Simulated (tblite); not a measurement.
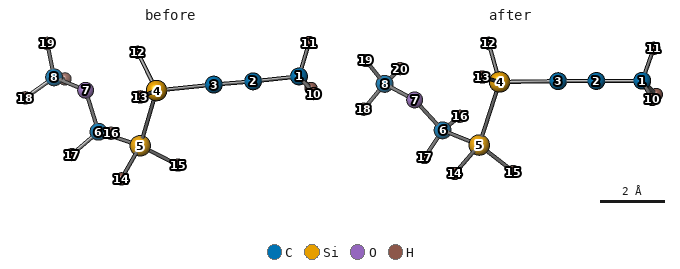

The structure of C5H12OSi2 before (left) and after (right) a relaxation, at one scale.

A ball-and-stick model, seen at a tilt.

The calculation used tblite, GFN2-xTB geometry optimisation, gas phase. 

Question: What changed between the two?

Answer: An H atom moves most after the best rigid fit: 0.99 Å. By element the largest moves are H 0.99 Å, O 0.49 Å, C 0.40 Å, Si 0.37 Å. Some distances before and after: Si–Si 2.218 → 2.313 Å, C–Si 1.811 → 1.849 Å, C–Si 1.873 → 1.908 Å, C–C 1.239 → 1.205 Å. Bond angles that change, for instance: Si–Si–H 107.0° → 114.9°, Si–Si–H 107.4° → 114.1°, Si–C–H 107.0° → 113.3°. Among other motions, groups turn about C–Si by about 40°. After 135 geometry steps the energy has fallen by 10.2 kcal/mol.

Run time: the GFN2-xTB geometry optimisation behind this (20 atoms in its input) took 2 s of wall time on one thread of Arm Neoverse N1, with a peak memory of 0.18 GiB. The host was shared with other jobs, which can slow a run.
